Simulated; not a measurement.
# Quasiparticle gap of SnI2 (1T monolayer)

Wanted: the fundamental gap of SnI2 (1T monolayer) with a many-body correction, and what it costs.

Method: PBE, then G0W0 on it, plane waves, PAW.

### 1. Set-up

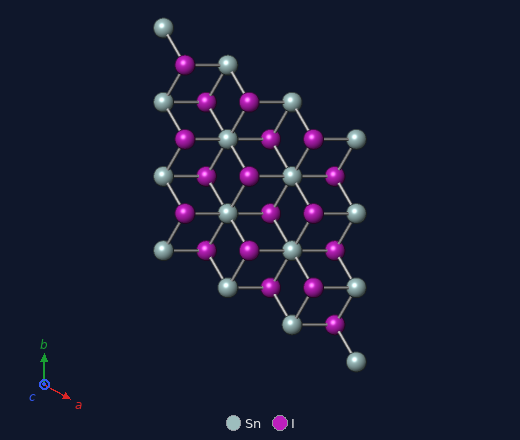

Start, viewed from above; tin teal, iodine pink. 3×3×1 cells are drawn. Some periodic images of atoms are drawn too.

The cell holds 3 atoms: 1 Sn and 2 I. Its edges and angles: a = 4.128 Å, b = 4.128 Å, c = 33.900 Å, α = 90.0°, β = 90.0°, γ = 120.0°. Vacuum lies along c.

The start is a generated structure, not a measured one. Spin-orbit coupling is left out unless a step names it. The default PAW set here is soft_2. Its files were made with PBE. The Coulomb interaction is cut off across the vacuum.

### 2. Relaxing the structure

A relaxation at this level of theory: leftover forces would pass straight into the levels.

This step: DFT, PBE, plane waves, PAW.

The input, input.yaml:

```yaml
crystal:
  lattice:
    - [4.1282098, 0.0, 0.0]
    - [-2.0641049, 3.575134559, 0.0]
    - [0.0, 0.0, 33.9]
  atoms:
    - { symbol: Sn, position: [0.0, 0.0, 0.5] }
    - { symbol: I, position: [0.3333333333, 0.6666666667, 0.5494822605] }
    - { symbol: I, position: [0.6666666667, 0.3333333333, 0.4505177395] }
  periodic: [true, true, false]
kpoints:
  mp_grid: { grid: [6, 6, 1] }
hamiltonian:
  xc: pbe
scf:
  occupations: { method: fermi_dirac, width: 0.02 }
relax:
  f_tol: 0.01
  max_steps: 100
  cell: {}
```

The run is started by

```
dft run input.yaml --threads 3 --pin off --max-ram 92160MiB --backend cuda --events-out ev --progress --plain --runs-dir out --devices 1 --max-vram 13GiB
```

Numbers of over 12 decimals in the logs are rounded to 6 here.

What it wrote:

```text
GPUs: using 1 of 1 available (devices: 1).
Engine: dft, x86_64-unknown-linux-gnu
Pseudopotentials: kind: paw
Pseudopotential: Sn, paw, valence charge 14, recommended cutoff 420 eV (normal), Sn.paw
Pseudopotential: I, paw, valence charge 17, recommended cutoff 420 eV (normal), I.paw
Functional definition: PBE
  parameter kappa = 0.804
  parameter beta = 0.066725
  exchange = pbe_x(kappa = kappa, mu = beta*pi^2/3)
  correlation = pbe_c(beta = beta)
device memory: the entry about to start is reckoned to put 3.9 GiB on a device that reports 36.0 GiB free (of which the cap on the GPU budget leaves the run 13.0 GiB)
GPU FFT provider: cuFFT
GPU libraries: cuBLAS 13.8.2, cuFFT 12.4.0, cuSOLVER 12.3.4
Crystal: 3 atoms, lattice volume = 500.327 Å³
Basis set: ecut = 420 eV, 9665 PW (Γ), exchange–correlation on 60×60×480 points (8 copies of the dense FFT grid, shifted against one another)
Bands: 29, of which v1, the nominal top of the filled ones, is band 24 counted from 1 (23 counted from 0)
Symmetry: 12 space group operations
Space group: P-3m1 (ITA 164), of the structure as read, at distance tolerance 7.9e-5 Å
k-points: 7 of 36
Non-local potential: Sn, projectors of the file, l = 0: 2, l = 1: 2, l = 2: 2, l = 3: 2
Non-local potential: I, projectors of the file, l = 0: 2, l = 1: 2, l = 2: 2, l = 3: 2
PAW form: soft (Blöchl's): semilocal exchange-correlation on the pseudo side does not see the compensation charge
PAW one-centre angular grid: Sn, 590 points (default); XC on 64 Gauss nodes
PAW one-centre angular grid: I, 590 points (default); XC on 64 Gauss nodes
Initial density: superposition of atomic densities (neutral atoms: chi_scale 0, normalization atom), corrected by the library's trained network
Initial wavefunctions: pseudopotential atomic-orbital guess
GPU buffer pool allocated for 216000 grid points (all kernels)
GPU transforms: local potential and band sums: pruned to the plane-wave sphere, on 27×27×225
Functional: x = pbe(κ = 0.804, μ = 0.219515), c = pbe(β = 0.066725)
SCF iter   1: F=—  HF=-21050.538012 eV  |F-HF|=—  |Δ(HF+E_count)|=         —  Δρ=9.90e-4  dr2=9.92e-3  ethr=1.77e-3  ⟨swp⟩=17.1  Hψ=1567  notcnv=0
preconditioner: auto → Resta (q_TF=auto, 1.846 Å⁻¹)  ε∞=1.5  [insulator: Δε(μ)=1.493 eV  Ē_g=9.637 eV  σ=0.020 eV  W_gap=1.00  n_scr=60 (ndim 8)  ℏωp=7.0 eV  f_vac=0.783  D(μ)=0.00/eV (n_scr^D=0)  ε∞_Penn≈1.5  vacuum switching on, ρ_ref=6.7e-3 e/Å³]
SCF iter   2: F=—  HF=-21050.535129 eV  |F-HF|=—  |Δ(HF+E_count)|=   2.88e-3  Δρ=4.21e-4  dr2=6.89e-4  ethr=2.07e-5  ⟨swp⟩=5.4  Hψ=604  notcnv=0  defer=7
SCF iter   3: F=—  HF=-21050.535571 eV  |F-HF|=—  |Δ(HF+E_count)|=   4.41e-4  Δρ=1.65e-4  dr2=1.35e-4  ethr=1.43e-6  ⟨swp⟩=2.6  Hψ=354  notcnv=0  defer=7
SCF iter   4: F=—  HF=-21050.535731 eV  |F-HF|=—  |Δ(HF+E_count)|=   1.61e-4  Δρ=5.19e-5  dr2=4.28e-5  ethr=2.82e-7  ⟨swp⟩=4.3  Hψ=442  notcnv=0  defer=7
SCF iter   5: F=—  HF=-21050.536106 eV  |F-HF|=—  |Δ(HF+E_count)|=   3.75e-4  Δρ=1.46e-5  dr2=9.39e-7  ethr=8.92e-8  ⟨swp⟩=3.7  Hψ=410  notcnv=0  defer=7
SCF iter   6: F=-21050.536108 eV  HF=-21050.536107 eV  |F-HF|=3.80e-7  |Δ(HF+E_count)|=   1.21e-6  Δρ=3.18e-6  dr2=3.28e-8  ethr=2.08e-10  ⟨swp⟩=7.4  Hψ=894  notcnv=0
SCF 1 converged in 6 iterations: F = -21050.536108 eV  dr2 = 3.28e-8
  greatest PAW one-centre occupation: 0.999 electrons in one spin orbital (limit 2), on the I atom at site 2 (counted from 0), in its partial waves of l = 2
relax step   1: F+E_penalty+E_count = -21050.53610780 eV  Δ(F+E_penalty+E_count) = +0.000e0 eV  max|allowed force component| = 2.179e0 eV/Å  Δτ_max = 0.0000 Å  P = +9.104 N/m  Ω = 500.327 Å³  fix = [c, alpha, beta]  reactions: c +0.000 N/m  (6 SCF iters, dr2 threshold 1.00e-7 eV, accepted)
[... from here on, the SCF cycles and remarks between the steps are left out ...]
relax step   2: F+E_penalty+E_count = -21051.26446786 eV  Δ(F+E_penalty+E_count) = -7.284e-1 eV  max|allowed force component| = 8.538e-1 eV/Å  Δτ_max = 0.1948 Å  P = +4.632 N/m  Ω = 512.386 Å³  energy of the carried Pulay correction = -4.453e-4 eV  fix = [c, alpha, beta]  reactions: c +0.000 N/m  (6 SCF iters, dr2 threshold 3.00e-7 eV, accepted)
relax step   3: F+E_penalty+E_count = -21051.51827329 eV  Δ(F+E_penalty+E_count) = -2.538e-1 eV  max|allowed force component| = 1.840e-1 eV/Å  Δτ_max = 0.0725 Å  P = +1.953 N/m  Ω = 543.203 Å³  energy of the carried Pulay correction = -1.537e-3 eV  fix = [c, alpha, beta]  reactions: c +0.000 N/m  (6 SCF iters, dr2 threshold 3.00e-7 eV, accepted)
relax step   4: F+E_penalty+E_count = -21051.59546653 eV  Δ(F+E_penalty+E_count) = -7.719e-2 eV  max|allowed force component| = 3.183e-2 eV/Å  Δτ_max = 0.0174 Å  P = +0.602 N/m  Ω = 578.397 Å³  energy of the carried Pulay correction = -2.707e-3 eV  fix = [c, alpha, beta]  reactions: c +0.000 N/m  (6 SCF iters, dr2 threshold 3.00e-7 eV, accepted)
relax step   5: F+E_penalty+E_count = -21051.61249823 eV  Δ(F+E_penalty+E_count) = -1.703e-2 eV  max|allowed force component| = 6.388e-2 eV/Å  Δτ_max = 0.0396 Å  P = +0.025 N/m  Ω = 603.008 Å³  energy of the carried Pulay correction = -3.482e-3 eV  fix = [c, alpha, beta]  reactions: c +0.000 N/m  (6 SCF iters, dr2 threshold 3.00e-7 eV, accepted)
relax step   6: F+E_penalty+E_count = -21051.61449998 eV  Δ(F+E_penalty+E_count) = -2.002e-3 eV  max|allowed force component| = 2.692e-2 eV/Å  Δτ_max = 0.0409 Å  P = +0.086 N/m  Ω = 609.981 Å³  energy of the carried Pulay correction = -3.695e-3 eV  fix = [c, alpha, beta]  reactions: c +0.000 N/m  (6 SCF iters, dr2 threshold 2.55e-7 eV, accepted)
relax step   7: F+E_penalty+E_count = -21051.61471094 eV  Δ(F+E_penalty+E_count) = -2.110e-4 eV  max|allowed force component| = 6.705e-4 eV/Å  Δτ_max = 0.0053 Å  P = +0.004 N/m  Ω = 611.239 Å³  energy of the carried Pulay correction = -3.733e-3 eV  fix = [c, alpha, beta]  reactions: c +0.000 N/m  (4 SCF iters, dr2 threshold 4.53e-8 eV, accepted)
relax step   8: F+E_penalty+E_count = -21051.61984510 eV  Δ(F+E_penalty+E_count) = -5.134e-3 eV  max|allowed force component| = 1.861e-4 eV/Å  Δτ_max = 0.0000 Å  P = +0.071 N/m  Ω = 611.239 Å³  fix = [c, alpha, beta]  reactions: c +0.000 N/m  stress off target by 7.08e-2 N/m on what of the cell is left free  SCF on the basis re-selected at this cell (its energy is not comparable with the rows above)  (9 SCF iters)
relax step   9: F+E_penalty+E_count = -21051.62004209 eV  Δ(F+E_penalty+E_count) = -1.970e-4 eV  max|allowed force component| = 1.593e-3 eV/Å  Δτ_max = 0.0062 Å  P = +0.014 N/m  Ω = 614.538 Å³  energy of the carried Pulay correction = -7.259e-5 eV  fix = [c, alpha, beta]  reactions: c +0.000 N/m  (5 SCF iters, dr2 threshold 7.03e-9 eV, accepted)
relax step  10: F+E_penalty+E_count = -21051.62010442 eV  Δ(F+E_penalty+E_count) = -6.233e-5 eV  max|allowed force component| = 1.599e-3 eV/Å  Δτ_max = 0.0000 Å  P = +0.014 N/m  Ω = 614.538 Å³  fix = [c, alpha, beta]  reactions: c +0.000 N/m  stress off target by 1.42e-2 N/m on what of the cell is left free  SCF on the basis re-selected at this cell (its energy is not comparable with the rows above)  (7 SCF iters)
basis re-selected at this cell: Δ(F+E_penalty+E_count) = -6.233e-5 eV, ΔP = -0.000 N/m vs the last step (what re-selecting the basis moved, of the pressure what is left beyond the Pulay correction that the steps carried, after the strain that the cell walked since its last selection, with what the two solves' SCF thresholds leave and, on support functions, any second-order correction that the steps lacked; it is no m [...]
SCF converged after 7 iterations
Free energy (F): -21051.620104 eV
Harris-Foulkes:  -21051.620104 eV  (|F-HF|=3.33e-9)
Internal energy: -21051.620104 eV  (E = F + TS)
E sigma→0 (E₀):  -21051.620104 eV
Fermi energy:    -4.971144 eV
--- Per-component energies (eV) ---
  E_band       = -1453.593751
  E_kinetic    = 560.192823
  E_local      = -81046.872976  (includes V_loc(G=0)·N_el)
  E_nonlocal   = -215.226586
  E_hartree    = 40389.789450
  E_xc         = -638.488396
  E_vxc        = -352.173884  (∫ρ·V_xc dr)
  E_paw        = -13763.143657  (= ΣΔE_a)
  E_vpaw       = -1179.092033  (= ΣTr[D̂ρ^β])
  E_aug_tail   = -0.000022  (compensation charges beyond the density's cutoff)
  E_ewald      = 33662.129259
  E_smearing   = -0.000000  (= −TS)
  E_closure    = 0.000000  (closes the sum)
  Σ components = -21051.620104   (vs F -21051.620104, Δ=0.00e0)
--- Forces (eV/Å), atoms counted from 1 ---
  atom   1  Sn     0.00000000     0.00000000     0.00000000
  atom   2  I     -0.00000000     0.00000000    -0.00159909
  atom   3  I      0.00000000    -0.00000000     0.00159909
  max |Σ_I F_I| component: 4.63e-18 eV/Å
--- 2D stress c σ (N/m, compression-positive) ---
        0.014248       0.000000      -0.000000
        0.000000       0.014248       0.000000
       -0.000000       0.000000       0.000000
  P = ½ c Tr σ = 0.0142 N/m
--- Band table (eV; the first three rows and the last of 7) ---
  k-point 0: bands = [... 20 lower, -7.1556, -6.9794, -6.9794, -6.3961, -3.9578, -3.0902, -3.0902, -0.6017, ... 1 higher]
  k-point 1: bands = [... 20 lower, -7.4838, -7.2935, -6.9290, -6.0362, -3.4743, -2.9084, -2.8472, -0.3448, ... 1 higher]
  k-point 2: bands = [... 20 lower, -7.8855, -7.2262, -7.0176, -6.3368, -3.2226, -2.5089, -2.2478, -0.5201, ... 1 higher]
  k-point 6: bands = [... 20 lower, -8.5320, -7.2834, -7.2834, -6.1169, -2.4819, -2.4819, -1.9945, 0.7856, ... 1 higher]
--- Relaxed structure (8 steps of the walk, 8 accepted, 2 SCFs on fresh bases) ---
  F+E_penalty+E_count = -21051.62010442 eV   max|allowed force component| = 1.599e-3 eV/Å   (the final SCF, on the basis selected at the relaxed cell)
  cell:  # Å, volume = 614.5384 Å³
    - [4.575192, 0, 0]
    - [-2.287596, 3.962233, 0]
    - [0, 0, 33.9]
  atoms:
    - { symbol: Sn, position: [0, 0, 0.500000] }
    - { symbol: I, position: [0.333333, 0.666667, 0.554451] }
    - { symbol: I, position: [0.666667, 0.333333, 0.445549] }
```

Run time: 22 s. Hardware: 1 × NVIDIA H100 80GB HBM3 (shared by 6 runs) with 3 threads of AMD EPYC 7R13 (Zen 3), shared host; peak memory 1.1 GiB; 30 s of CPU time.

Step by step:

```
step  energy less that of the first step (eV)  largest force component (eV/Å)  volume (Å³)
   1                                   0.0000                          2.1792       500.33
   2                                  -0.7284                          0.8538       512.39
   3                                  -0.9822                          0.1840       543.20
   4                                  -1.0594                          0.0318       578.40
   5                                  -1.0764                          0.0639       603.01
   6                                  -1.0784                          0.0269       609.98
   7                                  -1.0786                          0.0007       611.24
  8*                                  -1.0837                          0.0002       611.24
   9                                  -1.0839                          0.0016       614.54
 10*                                  -1.0840                          0.0016       614.54
```

Relaxation steps marked * repeat the geometry before them on a plane-wave basis chosen anew for their cell, so energy and pressure can jump there.

The run keeps the 12 symmetry operations that it works with, so distortions that break them were not tested.

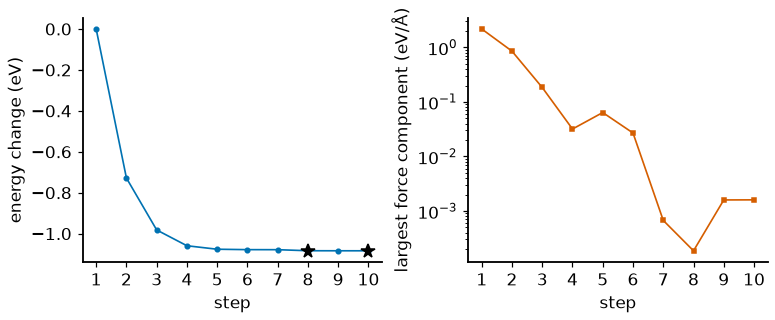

Energy and largest force along the relaxation. Stars mark steps on a basis chosen anew.

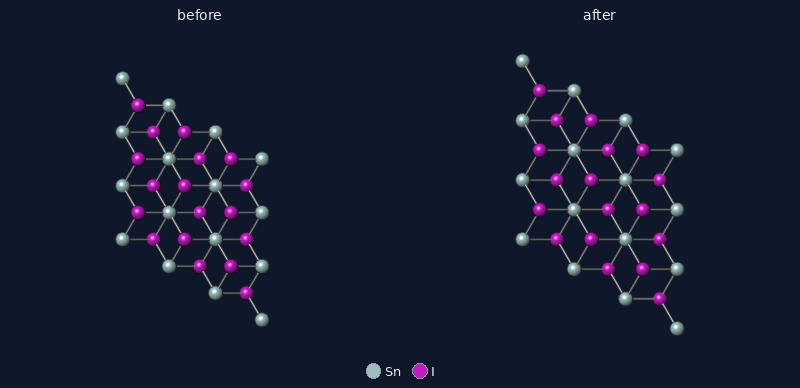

The structure before and after the relaxation, drawn at the same scale.

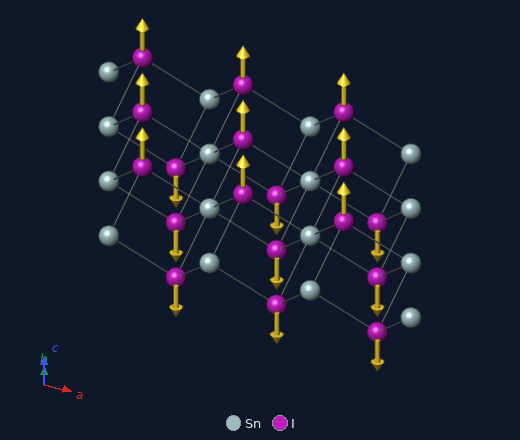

Displacements in the relaxation, exaggerated, measured against the changing cell; the longest in the cell stands for 0.17 Å. 3×3×1 cells are drawn. Some periodic images of atoms are drawn too.

```
cell as run  before  after   change
      a (Å)   4.128  4.575  +10.8 %
      b (Å)   4.128  4.575  +10.8 %
```

The atoms that moved most (Å, along periodic axes as changes of fractional coordinates times the final cell, across vacuum about the mean position):

```
atom     dx     dy      dz  length
  I3  0.000  0.000  -0.168   0.168
  I2  0.000  0.000   0.168   0.168
```

Final coordinates:

```xyz
3
Lattice="4.5752 0.0000 0.0000 -2.2876 3.9622 0.0000 0.0000 0.0000 33.9000" Properties=species:S:1:pos:R:3
Sn    0.0000    0.0000   16.9500
I     0.0000    2.6415   18.7959
I     2.2876    1.3207   15.1041
```

### 3. The PBE band structure

The cheap functional maps the bands first; the places of the edges decide which points the dearer methods must see.

The cell differs from the one that the last finished run ended in (c 33.900 → 30.600 Å).

The input, input.yaml:

```yaml
crystal:
  lattice:
    - [4.575192308, 0.0, 0.0]
    - [-2.287596154, 3.962232766, 0.0]
    - [0.0, 0.0, 30.6]
  atoms:
    - { symbol: Sn, position: [0.0, 0.0, 0.5] }
    - { symbol: I, position: [0.3333333333, 0.6666666667, 0.5603230293] }
    - { symbol: I, position: [0.6666666667, 0.3333333333, 0.4396769707] }
  periodic: [true, true, false]
kpoints:
  mp_grid: { grid: [6, 6, 1] }
  band_path:
    path:
      - [0, 0, 0]
      - [0.5, 0, 0]
      - [0.3333333333333, 0.3333333333333, 0]
      - [0, 0, 0]
    npoints: 10
hamiltonian:
  xc: pbe
scf:
  occupations: { method: fermi_dirac, width: 0.02 }
  n_extra_bands: 5
output:
  eigenvalues: true
  forces: true
  stress: true
  write_density: true
  write_potential: true
  elf: true
  volumetric_format: npy
```

What it wrote:

```text
[...]
GPUs: using 1 of 1 available (devices: 1).
[...]
GPU FFT provider: cuFFT
GPU libraries: cuBLAS 13.8.2, cuFFT 12.4.0, cuSOLVER 12.3.4
Crystal: 3 atoms, lattice volume = 554.716 Å³
Basis set: ecut = 420 eV, 10873 PW (Γ), exchange–correlation on 64×64×432 points (8 copies of the dense FFT grid, shifted against one another)
Bands: 29, of which v1, the nominal top of the filled ones, is band 24 counted from 1 (23 counted from 0)
Symmetry: 12 space group operations
[...]
k-points: 7 of 36
[...]
GPU buffer pool allocated for 221184 grid points (all kernels)
[...]
SCF iter   1: F=—  HF=-21051.621617 eV  |F-HF|=—  |Δ(HF+E_count)|=         —  Δρ=5.68e-4  dr2=5.98e-3  ethr=1.77e-3  ⟨swp⟩=15.6  Hψ=1382  notcnv=0
[...]
SCF iter   6: F=-21051.620105 eV  HF=-21051.620105 eV  |F-HF|=1.78e-8  |Δ(HF+E_count)|=   2.84e-6  Δρ=3.06e-6  dr2=4.98e-8  ethr=2.08e-10  ⟨swp⟩=21.6  Hψ=2110  notcnv=0
SCF 1 converged in 6 iterations: F = -21051.620105 eV  dr2 = 4.98e-8
[...]
NSCF: frozen V_eff on 31 k-points
WARN: The output density's exchange-correlation potential varies sharply where the density is thin. Do not read a vacuum level from v_tot or v_xc, or from such a field of the output density. On a cell that repeats whose density bears no net charge and no dipole along the vacuum's axis use v_es (v_loc + v_h of the components); under efield.dipole_correction with no amplitude use v_es + v_field, which holds any externa [...]
SCF converged after 6 iterations
Free energy (F): -21051.620105 eV
[...]
Internal energy: -21051.620105 eV  (E = F + TS)
E sigma→0 (E₀):  -21051.620105 eV
Fermi energy:    -4.971321 eV
[...]
--- Forces (eV/Å), atoms counted from 1 ---
  atom   1  Sn    -0.00000000    -0.00000000     0.00000000
  atom   2  I      0.00000000    -0.00000000    -0.00159847
  atom   3  I     -0.00000000     0.00000000     0.00159847
  max |Σ_I F_I| component: 4.63e-18 eV/Å
--- 2D stress c σ (N/m, compression-positive) ---
        0.014229       0.000000       0.000000
        0.000000       0.014229       0.000000
        0.000000       0.000000       0.000000
  P = ½ c Tr σ = 0.0142 N/m
--- Band table (eV; the first three rows and the last of 7) ---
  k-point 0: bands = [... 20 lower, -7.1557, -6.9796, -6.9796, -6.3963, -3.9579, -3.0904, -3.0904, -0.6013, ... 1 higher]
  k-point 1: bands = [... 20 lower, -7.4840, -7.2937, -6.9292, -6.0363, -3.4745, -2.9086, -2.8474, -0.3445, ... 1 higher]
  k-point 2: bands = [... 20 lower, -7.8857, -7.2264, -7.0178, -6.3370, -3.2228, -2.5091, -2.2480, -0.5202, ... 1 higher]
  k-point 6: bands = [... 20 lower, -8.5322, -7.2836, -7.2836, -6.1171, -2.4821, -2.4821, -1.9947, 0.7854, ... 1 higher]
```

The job ended after 7.3 s (1 × NVIDIA H100 80GB HBM3 (shared by 6 runs) with 3 threads; peak memory 1.2 GiB; 8.4 s of CPU time).

Reading the cycles: dr2 is the Hartree energy of the density residual (eV), the measure of convergence; HF is the Harris–Foulkes estimate of the energy, which meets the free energy F at convergence.

This step gave:

| Property | Result |
| --- | --- |
| filled bands | 24 |
| gap | 2.046 eV |
| valence top at | k = (0.133, 0.133, 0.000) |
| conduction bottom at | Γ |
| least direct gap | 2.433 eV |
| cell height | 30.60 Å |
| thickness between outer atoms | 3.692 Å |
| ionisation potential (top face) | 6.004 eV |
| electron affinity (top face) | 3.958 eV |

The gap is indirect, with the least direct gap 0.39 eV higher.

The electronic bands at the labelled points (eV, zero at the top of the highest nominally filled band):

```
point  band 21  band 22  band 23  band 24  band 25  band 26  band 27  band 28
    Γ    -1.15    -0.98    -0.98    -0.39     2.05     2.91     2.91     5.40
    M    -2.04    -1.22    -1.07    -0.60     2.85     3.60     3.83     5.22
    K    -2.53    -1.28    -1.28    -0.11     3.52     3.52     4.01     6.79
    Γ    -1.15    -0.98    -0.98    -0.39     2.05     2.91     2.91     5.40
```

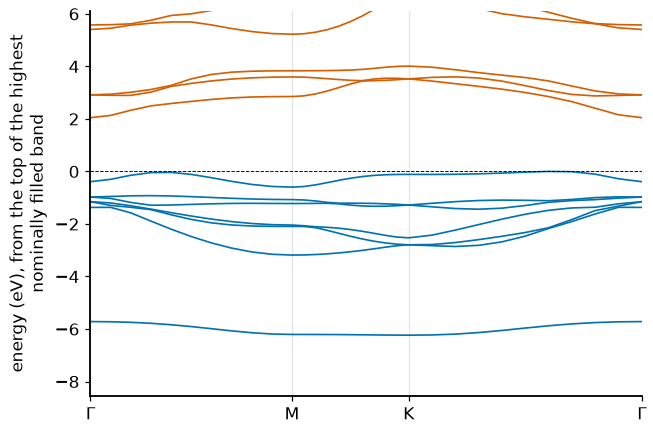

Electronic bands along the path; lines of filled and empty bands in two colours.

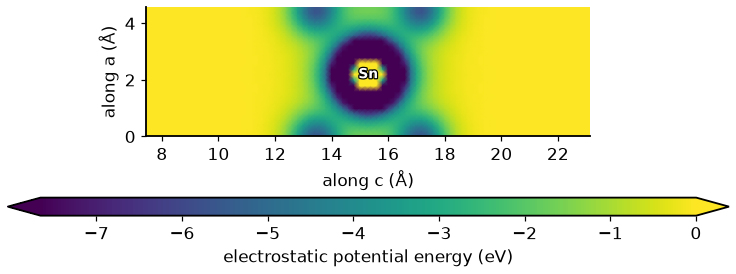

Electrostatic potential energy in the ca plane at fractional y = 0.000, with atoms of Sn within 0.2 Å of it. With pseudopotentials it is smooth inside the atoms' cores, unlike the true potential. The map starts off the cell's origin, so that atoms lie inside it. The far vacuum is left out of the map.

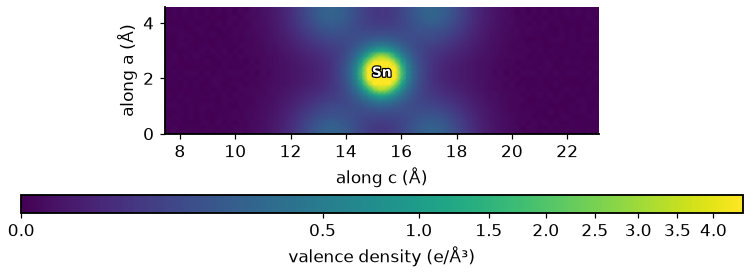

Valence density in the ca plane at fractional y = 0.000, with atoms of Sn within 0.2 Å of it. It is the smooth field of the valence electrons, not physical close to the nuclei. The map starts off the cell's origin, so that atoms lie inside it. The colour scale is stretched toward low values. The far vacuum is left out of the map.

(Part 1 of 2 ends here.)

[Paths, hosts, dates, memory and timing lines, banners, echoed tables and standing remarks are left out of the program output.]

[Logs are printed without paths, hosts, clocks, repeated set-up lines and the standing remarks that a program may print on its own settings, such as how far it seeks lower states.]

[Runs of the session that timed out or met a known fault of the program may be left out.]

[Cells called generated may have been cut or substituted from an entry of the Crystallography Open Database or the Materials Project.]

[Hosts, paths, dates, database ids (printed as entryN), source tags and the programs' standing remarks are cut or masked in the printed files.]
